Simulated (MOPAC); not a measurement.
MoS₃O (charge −2): energy and gradient calculation

System: MoS₃O, charge −2.
Method: PM6, closed shell (MOPAC 23.2.5).

The geometry comes from this level: GFN2-xTB.

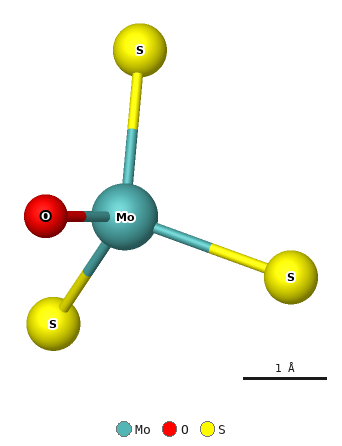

*The structure (ball-and-stick view, seen at a tilt). Sticks mark near contacts.*

Bond lengths as drawn: Mo–O 1.68 Å and Mo–S 2.19 Å.

## Results in brief

| quantity | value |
| --- | --- |
| outcome | converged |
| total energy | −37.168986 hartree |
| dispersion energy | 0.000000 hartree |
| heat of formation | −66.40 kcal/mol |
| basis functions | 40 |
| largest force | 1.680 eV/Å |
| HOMO | 0.26 eV |
| LUMO | 8.43 eV |
| hardware | 1 thread of Arm Neoverse N1, 54 GiB of memory available, shared host |
| peak memory | 0.086 GiB |

MOPAC's energies along a path are heats of formation.

## The input (run.mop)
```
PM6 CHARGE=-2 BONDS DISP 1SCF GRADIENTS SINGLET THREADS=1 AUX(PRECISION=6)
[MoOS3]2-, PM6

Mo     0.000640 +1    -0.001390 +1     0.133940 +1
O      0.008930 +1    -0.015070 +1     1.810650 +1
S      2.046930 +1     0.010020 +1    -0.657810 +1
S     -1.032430 +1     1.778510 +1    -0.627270 +1
S     -1.024070 +1    -1.772080 +1    -0.659510 +1
```

Launched with:
```bash
mopac run.mop
```

## What the program printed
```
MOPAC v23.2.5
PM6 CALCULATION RESULTS

 *  PM6        - The PM6 Hamiltonian to be used
 *  SINGLET    - SPIN STATE DEFINED AS A SINGLET
 *
 *
 *
 *                 CHARGE ON SYSTEM = -2
 *
 *
 *
 *  1SCF       - DO 1 SCF AND THEN STOP
 *  THREADS=1  - MULTI-THREADING NOT USED
 *  AUX        - OUTPUT AUXILIARY INFORMATION
 *  GRADIENTS  - ALL GRADIENTS TO BE PRINTED
 *  DISP       - PRINT DISPERSION AND HYDROGEN BOND ENERGIES
 *  BONDS      - FINAL BOND-ORDER MATRIX TO BE PRINTED
PM6 CHARGE=-2 BONDS DISP 1SCF GRADIENTS SINGLET THREADS=1 AUX(PRECISION=6)
 [MoOS3]2-, PM6

   ATOM   CHEMICAL          X               Y               Z
  NUMBER   SYMBOL      (ANGSTROMS)     (ANGSTROMS)     (ANGSTROMS)

     1      Mo          0.00064000  *  -0.00139000  *   0.13394000  *
     2       O          0.00893000  *  -0.01507000  *   1.81065000  *
     3       S          2.04693000  *   0.01002000  *  -0.65781000  *
     4       S         -1.03243000  *   1.77851000  *  -0.62727000  *
     5       S         -1.02407000  *  -1.77208000  *  -0.65951000  *

          CARTESIAN COORDINATES

    NO.       ATOM           X           Y           Z

     1        Mo          0.0006     -0.0014      0.1339
     2         O          0.0089     -0.0151      1.8107
     3         S          2.0469      0.0100     -0.6578
     4         S         -1.0324      1.7785     -0.6273
     5         S         -1.0241     -1.7721     -0.6595

           Empirical Formula: O Mo S3  =     5 atoms

      MOLECULAR POINT GROUP   :   C3v

 SINGLET STATE CALCULATION

      RHF CALCULATION, NO. OF DOUBLY OCCUPIED LEVELS = 16

 -------------------------------------------------------------------------------
 PM6 CHARGE=-2 BONDS DISP 1SCF GRADIENTS SINGLET THREADS=1 AUX(PRECISION=6)
 [MoOS3]2-, PM6

     1SCF WAS SPECIFIED, SO BFGS WAS NOT USED
     SCF FIELD WAS ACHIEVED

                              PM6 CALCULATION

          FINAL HEAT OF FORMATION =        -66.39570 KCAL/MOL =    -277.79962 KJ/MOL

          TOTAL ENERGY            =     -23323.89092 KCAL/MOL = ELECTRONIC ENERGY + CORE-CORE REPULSION
          ENERGY OF ATOMS         =      23257.49522 KCAL/MOL
                              SUM =        -66.39570 KCAL/MOL
          DISPERSION ENERGY       =          0.00000 KCAL/MOL
                              SUM =        -66.39570 KCAL/MOL = FINAL HEAT OF FORMATION

          TOTAL ENERGY            =      -1011.41964 EV
          ELECTRONIC ENERGY       =      -2680.58478 EV
          CORE-CORE REPULSION     =       1669.16514 EV
          COSMO AREA              =        148.32 SQUARE ANGSTROMS
          COSMO VOLUME            =        146.91 CUBIC ANGSTROMS

          GRADIENT NORM           =         67.78781          =       30.31563 PER ATOM
          IONIZATION POTENTIAL    =         -0.258716 EV
          HOMO LUMO ENERGIES (EV) =          0.259  8.425
          NO. OF FILLED LEVELS    =         16
          MOLECULAR WEIGHT        =        208.1194         POINT GROUP:  C3v

          MOLECULAR DIMENSIONS (Angstroms)

            Atom       Atom       Distance
            S     4    S     3     3.55119
            S     5    O     2     3.20248
            S     3    O     2     2.36096

          SCF CALCULATIONS        =          1

          WALL-CLOCK TIME         =      0.023 SECONDS
          COMPUTATION TIME        =      0.024 SECONDS

          LARGEST ATOMIC GRADIENTS

          Atom     Label                     Cartesian Gradients           Cartesian Coordinates       |Gradient|
                                           X          Y          Z        X          Y          Z

             2       O                  -0.178      0.373    -38.730    0.00893   -0.01507    1.81065     38.732
             3       S                 -29.753     -0.151      7.543    2.04693    0.01002   -0.65781     30.695
             4       S                  14.959    -25.786      7.093   -1.03243    1.77851   -0.62727     30.643
             5       S                  14.844     25.722      7.485   -1.02407   -1.77208   -0.65951     30.626
             1      Mo                   0.128     -0.158     16.609    0.00064   -0.00139    0.13394     16.610

       FINAL  POINT  AND  DERIVATIVES

   PARAMETER     ATOM    TYPE            VALUE        GRADIENT
      1          1 Mo    CARTESIAN X     0.000640      0.128328  KCAL/ANGSTROM
      2          1 Mo    CARTESIAN Y    -0.001390     -0.158176  KCAL/ANGSTROM
      3          1 Mo    CARTESIAN Z     0.133940     16.608655  KCAL/ANGSTROM
      4          2  O    CARTESIAN X     0.008930     -0.178110  KCAL/ANGSTROM
      5          2  O    CARTESIAN Y    -0.015070      0.373264  KCAL/ANGSTROM
      6          2  O    CARTESIAN Z     1.810650    -38.730011  KCAL/ANGSTROM
      7          3  S    CARTESIAN X     2.046930    -29.752991  KCAL/ANGSTROM
      8          3  S    CARTESIAN Y     0.010020     -0.151093  KCAL/ANGSTROM
      9          3  S    CARTESIAN Z    -0.657810      7.543383  KCAL/ANGSTROM
     10          4  S    CARTESIAN X    -1.032430     14.958891  KCAL/ANGSTROM
     11          4  S    CARTESIAN Y     1.778510    -25.785648  KCAL/ANGSTROM
     12          4  S    CARTESIAN Z    -0.627270      7.092917  KCAL/ANGSTROM
     13          5  S    CARTESIAN X    -1.024070     14.843882  KCAL/ANGSTROM
     14          5  S    CARTESIAN Y    -1.772080     25.721653  KCAL/ANGSTROM
     15          5  S    CARTESIAN Z    -0.659510      7.485055  KCAL/ANGSTROM

   ATOM   CHEMICAL          X               Y               Z
  NUMBER   SYMBOL      (ANGSTROMS)     (ANGSTROMS)     (ANGSTROMS)

     1      Mo          0.00064000  *  -0.00139000  *   0.13394000  *
     2       O          0.00893000  *  -0.01507000  *   1.81065000  *
     3       S          2.04693000  *   0.01002000  *  -0.65781000  *
     4       S         -1.03243000  *   1.77851000  *  -0.62727000  *
     5       S         -1.02407000  *  -1.77208000  *  -0.65951000  *

                             CARTESIAN COORDINATES

   1   Mo        0.000640000    -0.001390000     0.133940000
   2    O        0.008930000    -0.015070000     1.810650000
   3    S        2.046930000     0.010020000    -0.657810000
   4    S       -1.032430000     1.778510000    -0.627270000
   5    S       -1.024070000    -1.772080000    -0.659510000

           Empirical Formula: O Mo S3  =     5 atoms

      MOLECULAR POINT GROUP   :   C3v

                  EIGENVALUES
 -21.18177 -20.97390 -20.97306 -19.40716  -7.05405  -7.05272  -4.65224  -3.69993
  -3.69857  -1.33198  -1.16705  -1.16646  -0.77129  -0.08098  -0.08081   0.25872
   8.42527   8.42661   8.86946   9.54531   9.54639   9.56940  10.49173  10.49180
  10.49871  10.50555  10.69875  10.70657  10.70693  10.71079  10.71119  10.71201
  11.35378  11.35452  11.41372  11.71095  11.71224  12.32221  12.32252  14.35264

              NET ATOMIC CHARGES AND DIPOLE CONTRIBUTIONS

  ATOM NO.   TYPE          CHARGE      No. of ELECS.   s-Pop       p-Pop       d-Pop
    1         Mo           1.489233        4.5108     0.20636     0.32409     3.98032
    2          O          -0.594465        6.5945     1.70214     4.89232
    3          S          -0.964816        6.9648     1.93640     4.98747     0.04095
    4          S          -0.964791        6.9648     1.93641     4.98745     0.04093
    5          S          -0.965162        6.9652     1.93642     4.98781     0.04094
 DIPOLE           X         Y         Z       TOTAL
 POINT-CHG.     0.020    -0.033     3.853     3.854
 HYBRID        -0.009     0.014    -1.753     1.753
 SUM            0.011    -0.019     2.100     2.100

          ATOMIC ORBITAL ELECTRON POPULATIONS

     Atom    s        px        py        pz      x^2-y^2     xz        z^2       yz        xy
    1 Mo   0.20636   0.09439   0.09439   0.13531   0.85988   0.78847   0.68360   0.78854   0.85983
    2  O   1.70214   1.56313   1.56313   1.76607
    3  S   1.93640   1.61372   1.65732   1.71643   0.00936   0.01194   0.00469   0.00264   0.01232
    4  S   1.93641   1.64557   1.62269   1.71920   0.01174   0.00484   0.00460   0.00948   0.01026
    5  S   1.93642   1.64613   1.62553   1.71615   0.01155   0.00498   0.00469   0.00962   0.01010

          BONDING CONTRIBUTION OF EACH M.O.

  0.4766  0.3649  0.3649  1.0268  1.3816  1.3814  0.6508  1.2813  1.2812  0.8133
  0.8231  0.8232  0.6649  0.5837  0.5837  0.6739 -1.6892 -1.6882 -0.8115 -1.0304
 -1.0293 -0.6900 -0.0219 -0.0220 -0.0146 -0.0178 -0.0064 -0.0049 -0.0049 -0.0021
 -0.0020 -0.0008 -0.5706 -0.5705 -0.5283 -1.1291 -1.1291 -0.5289 -0.5289 -1.1540

            (VALENCIES)   BOND ORDERS

     1 Mo     (5.738)     2  O 1.853     3  S 1.295     4  S 1.295     5  S 1.295

     2  O     (2.223)     1 Mo 1.853     3  S 0.123     5  S 0.123     4  S 0.123

     3  S     (1.738)     1 Mo 1.295     4  S 0.160     5  S 0.160     2  O 0.123

     4  S     (1.738)     1 Mo 1.295     3  S 0.160     5  S 0.160     2  O 0.123

     5  S     (1.737)     1 Mo 1.295     4  S 0.160     3  S 0.160     2  O 0.123

 *                    *
 * JOB ENDED NORMALLY *
 *                    *

 TOTAL JOB TIME:             0.02 SECONDS

 == MOPAC DONE ==
```

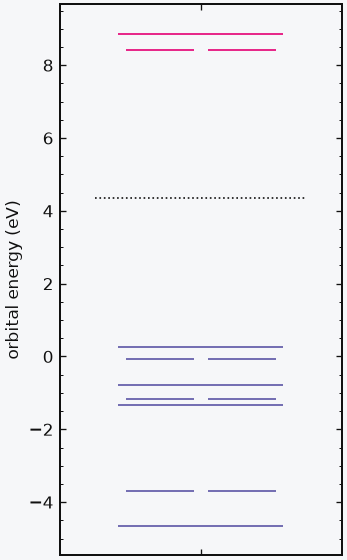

*Orbital energies near the frontier; the dotted line parts filled from empty levels, and levels within 0.02 eV of each other stand side by side.*

Highest filled 0.26 eV, lowest empty 8.43 eV, 8.17 eV apart.
